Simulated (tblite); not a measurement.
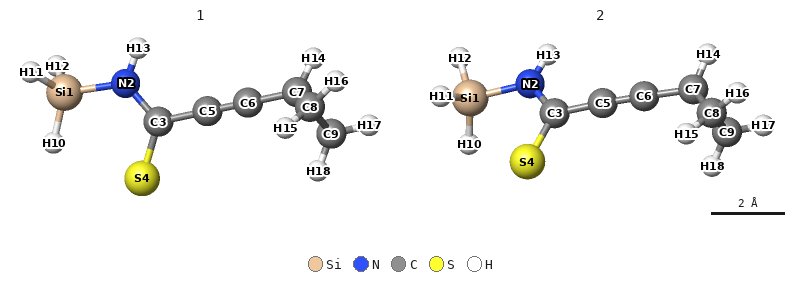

Two geometries of C6H9NSSi, drawn at one scale. One is the start of a relaxation, the other its converged end. The picture is a ball-and-stick view, seen at a tilt.

Theory: GFN2-xTB geometry optimisation, gas phase in tblite. 

### Which geometry has the lower energy?

Structure 2 is the relaxed one. Over 130 geometry steps the energy falls by 68.3 kJ/mol. S4 moves most after the best rigid fit: 1.41 Å. By element the largest moves are S 1.41 Å, H 0.89 Å, C 0.45 Å, N 0.29 Å, Si 0.25 Å. Among the contacts that change: Si1–S4 3.245 → 3.002 Å, N2–C3 1.409 → 1.342 Å, C3–C5 1.466 → 1.403 Å, C8–H16 1.135 → 1.079 Å. Bond angles that change, for instance: N2–Si1–H12 109.5° → 99.3°, C8–C9–H18 112.6° → 118.1°, H17–C9–H18 119.7° → 114.2°. Groups turn about Si1–N2 by about 60°.

Cost: the GFN2-xTB geometry optimisation behind this (18 atoms in its input) took 3.8 s of wall time on one thread of Intel Xeon at 2.5 GHz, with a peak memory of 0.18 GiB. The host was shared with other jobs, which can slow a run.
